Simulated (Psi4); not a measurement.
# C3F6 (SMILES FC(F)=C(F)C(F)(F)F): revPBE/def2-TZVP (density fitting)

What is the vertical ionisation energy of C3F6 at revPBE/def2-TZVP (density fitting)? 

Program for the calculation: Psi4 1.11.

### 1 The system as given

The species is C3F6 (9 atoms), meant as a singlet with charge 0. SMILES: `FC(F)=C(F)C(F)(F)F`. The shape is that of a PBE0-D4/def2-TZVP optimisation.

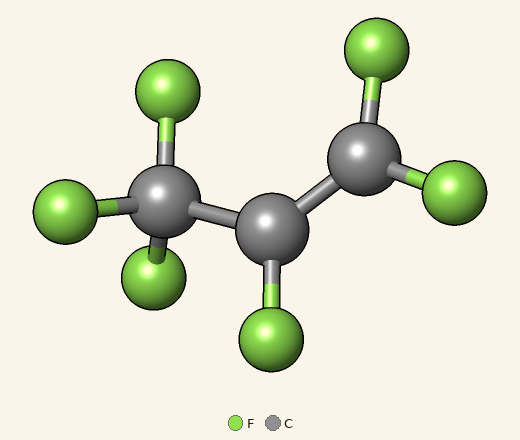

Viewed from a chosen angle; fluorine green, carbon grey.

### 2 A single-point energy at revPBE/def2-TZVP (density fitting)

The input, run.py:

```python
import psi4

psi4.set_memory(2200000000)
psi4.set_num_threads(1)
psi4.core.set_output_file('run.log', False)

geom = psi4.geometry("""
0 1
F      2.023520    -0.271130     0.593250
C      1.311770    -0.079850    -0.478440
F      2.048190    -0.035240    -1.552840
C     -0.006940     0.057990    -0.514960
F     -0.607110     0.248910    -1.687470
C     -0.955770     0.025720     0.641250
F     -1.850240    -0.954150     0.485310
F     -1.637730     1.171760     0.718770
F     -0.325700    -0.164010     1.795120
symmetry c1
""")

psi4.set_options({
    'basis': 'def2-TZVP',
    'puream': True,
    'e_convergence': 1e-09,
    'd_convergence': 1e-08,
    'scf_type': 'df',
    'dft_radial_points': 99,
    'dft_spherical_points': 590,
})

e_tot, wfn = psi4.energy("REVPBE", return_wfn=True)
psi4.oeprop(wfn, "MULLIKEN_CHARGES", "WIBERG_LOWDIN_INDICES", "MAYER_INDICES", title="REVPBE")
print('E =', round(e_tot, 9))
```

Run with:

```console
$ python run.py
```

run.log:

```text
[...]
  Running in c1 symmetry.
[...]
  Nuclear repulsion =  512.614789638362709
[...]
  Multiplicity = 1
[...]
  Nalpha       = 36
  Nbeta        = 36
[...]
    Number of basis functions: 279
[...]
   @DF-RKS iter   1:  -713.21462028056021    1.55913e-01   2.59719e-03 DIIS/ADIIS
[...]
   @DF-RKS iter  12:  -713.41020005408939   -1.81103e-10   9.78200e-09 DIIS
[...]
  @DF-RKS Final Energy:  -713.41020005408939
   => Energetics <=
    Nuclear Repulsion Energy =            512.6147896383627085
    One-Electron Energy =               -2008.7621706072211509
    Two-Electron Energy =                 861.6250357707679086
    DFT Exchange-Correlation Energy =     -78.8878548559988388
    Empirical Dispersion Energy =           0.0000000000000000
    VV10 Nonlocal Energy =                  0.0000000000000000
    Total Energy =                       -713.4102000540893869
[...]
 Multipole Moments:
 ------------------------------------------------------------------------------------
     Multipole            Electronic (a.u.)      Nuclear  (a.u.)        Total (a.u.)
 ------------------------------------------------------------------------------------
 L = 1.  Multiply by 2.5417464519 to convert [e a0] to [Debye]
 Dipole X            :          0.1779704            0.2371042            0.4150746
 Dipole Y            :         -0.0366744            0.0026219           -0.0340525
 Dipole Z            :          0.1677180           -0.2391986           -0.0714806
 Magnitude           :                                                    0.4225589
[...]
  Mulliken Charges: (a.u.)
   Center  Symbol    Alpha    Beta     Spin     Total
       1     F     4.54732  4.54732  0.00000 -0.09465
       2     C     2.84944  2.84944  0.00000  0.30113
       3     F     4.55062  4.55062  0.00000 -0.10125
       4     C     2.99193  2.99193  0.00000  0.01615
       5     F     4.56969  4.56969  0.00000 -0.13939
       6     C     2.81127  2.81127  0.00000  0.37747
       7     F     4.56035  4.56035  0.00000 -0.12071
       8     F     4.56034  4.56034  0.00000 -0.12068
       9     F     4.55904  4.55904  0.00000 -0.11807
   Total alpha = 36.00000, Total beta = 36.00000, Total charge =  0.00000
[...]
```

The script printed:

```text
E = -713.410200054
```

Run time: 54 s. Hardware: 1 thread of AMD EPYC 7R43 (Zen 3), shared host; peak memory 1.5 GiB.

### 3 The doublet cation at the same level

The input, job.dat:

```
memory 2200 mb

molecule {
  1 2
  F      2.023520    -0.271130     0.593250
  C      1.311770    -0.079850    -0.478440
  F      2.048190    -0.035240    -1.552840
  C     -0.006940     0.057990    -0.514960
  F     -0.607110     0.248910    -1.687470
  C     -0.955770     0.025720     0.641250
  F     -1.850240    -0.954150     0.485310
  F     -1.637730     1.171760     0.718770
  F     -0.325700    -0.164010     1.795120
  symmetry c1
}

set basis def2-TZVP
set reference uks
set puream true
set e_convergence 1e-09
set d_convergence 1e-08
set scf_type df
set dft_radial_points 99
set dft_spherical_points 590
set maxiter 100

E, wfn = energy('revpbe', return_wfn=True)
oeprop(wfn, 'DIPOLE', 'QUADRUPOLE', 'WIBERG_LOWDIN_INDICES')
print_variables()
```

Run with:

```console
$ psi4 job.dat job.out -n 1
```

job.out:

```text
[...]
  Running in c1 symmetry.
[...]
  Nuclear repulsion =  512.614789638362709
[...]
  Multiplicity = 2
[...]
  Nalpha       = 36
  Nbeta        = 35
[...]
    Number of basis functions: 279
[...]
   @DF-UKS iter   1:  -712.92989720748415    4.40636e-01   1.98296e-03 ADIIS/DIIS
[...]
   @DF-UKS iter  17:  -713.03182318356278   -4.13820e-11   5.22546e-09 DIIS
[...]
   @S^2 Observed:                7.517940829E-01
[...]
    Orbital Energies [Eh]
    ---------------------
    Alpha Occupied:
       1A    -24.620767     2A    -24.617290     3A    -24.609366
       4A    -24.520582     5A    -24.518920     6A    -24.518886
       7A    -10.404346     8A    -10.377405     9A    -10.334351
      10A     -1.503001    11A     -1.455177    12A     -1.441777
      13A     -1.433335    14A     -1.350427    15A     -1.345524
      16A     -1.068432    17A     -0.924876    18A     -0.864886
      19A     -0.832000    20A     -0.813107    21A     -0.790785
      22A     -0.778928    23A     -0.753196    24A     -0.749679
      25A     -0.714965    26A     -0.689778    27A     -0.686597
      28A     -0.665686    29A     -0.655698    30A     -0.619917
      31A     -0.619771    32A     -0.587609    33A     -0.584844
      34A     -0.579915    35A     -0.560312    36A     -0.547121
[...]
  @DF-UKS Final Energy:  -713.03182318356278
   => Energetics <=
    Nuclear Repulsion Energy =            512.6147896383627085
    One-Electron Energy =               -1991.2967653108262311
    Two-Electron Energy =                 844.1098510236338370
    DFT Exchange-Correlation Energy =     -78.4596985347330644
    Empirical Dispersion Energy =           0.0000000000000000
    VV10 Nonlocal Energy =                  0.0000000000000000
    Total Energy =                       -713.0318231835627785
  UHF NO Occupations:
  HONO-2 :   34  A 1.9997140
  HONO-1 :   35  A 1.9997089
[...]
 Multipole Moments:
 ------------------------------------------------------------------------------------
     Multipole            Electronic (a.u.)      Nuclear  (a.u.)        Total (a.u.)
 ------------------------------------------------------------------------------------
 L = 1.  Multiply by 2.5417464519 to convert [e a0] to [Debye]
 Dipole X            :          0.9549919            0.2371042            1.1920961
 Dipole Y            :         -0.0319801            0.0026219           -0.0293582
 Dipole Z            :         -0.5848308           -0.2391986           -0.8240294
 Magnitude           :                                                    1.4494756
 L = 2.  Multiply by 1.3450342976 to convert [e a0^2] to [Debye ang]
 Quadrupole XX       :       -560.0102723          534.3028293          -25.7074430
 Quadrupole XY       :         30.4752683          -30.8102196           -0.3349513
[...]
```

Wall time 2.1 min (1 thread of AMD EPYC 7R43 (Zen 3), shared host); peak memory 1.5 GiB.

### 4 What came out

At revPBE/def2-TZVP (density fitting):

```
                                          quantity          value
                        singlet C3F6: total energy  -713.41020 Eh
                       singlet C3F6: dipole moment         1.07 D
                         singlet C3F6: HOMO energy       -6.71 eV
                         singlet C3F6: LUMO energy       -1.28 eV
                       singlet C3F6: HOMO–LUMO gap        5.44 eV
                      doublet cation: total energy  -713.03182 Eh
doublet cation: HOMO energy (highest over α and β)      -14.89 eV
 doublet cation: LUMO energy (lowest over α and β)      -13.82 eV
                              doublet cation: ⟨S²⟩          0.752
vertical ionisation energy (to the doublet cation)      10.296 eV
```

What this shows: The vertical ionisation energy comes to 10.30 eV (993 kJ/mol). The negative HOMO energy of the first species, 6.71 eV, lies 3.58 eV below that difference.
